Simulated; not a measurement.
The neutral polonium atom in the configuration [Xe] 4f14 5d10 6s2 6p4. Level of theory: non-relativistic Kohn-Sham, LDA (Slater exchange, Perdew-Wang correlation), spin-unpolarised, spherical densities, point nucleus. Computed with the in-house radial solver.

```
Z 84
configuration [Hg] 6p4
relativity non-relativistic
functional lda,pw
spin unpolarised
nucleus point
```

Wanted: the electron density ρ(r) on a logarithmic scale.

The density falls from 390000 electrons/bohr³ at the inner end (r = 0.00060 bohr) to 0.001 at r = 4.81 bohr, a common measure of the size of an atom or ion. At the nucleus d ln ρ/dr is −170 per bohr, near the cusp value −2Z = −168. The steps in the slope mark the shells; the radial density has its minima at 0.023, 0.094 and 0.25 bohr.

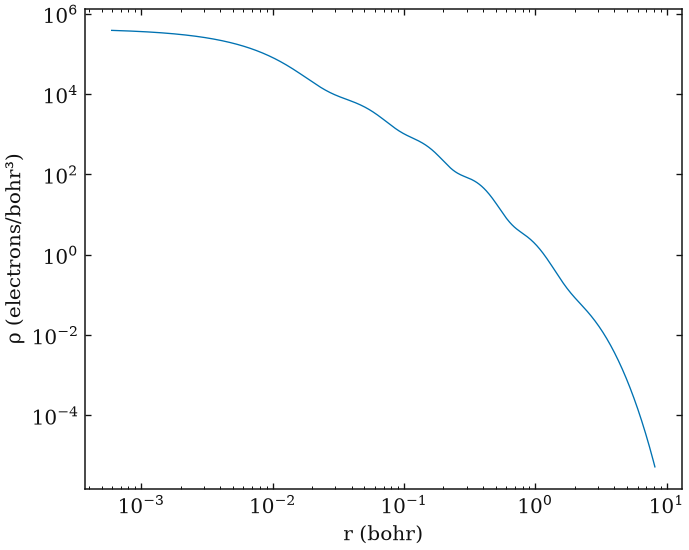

Cost: the run behind this took 0.11 s on one thread (processor not recorded).
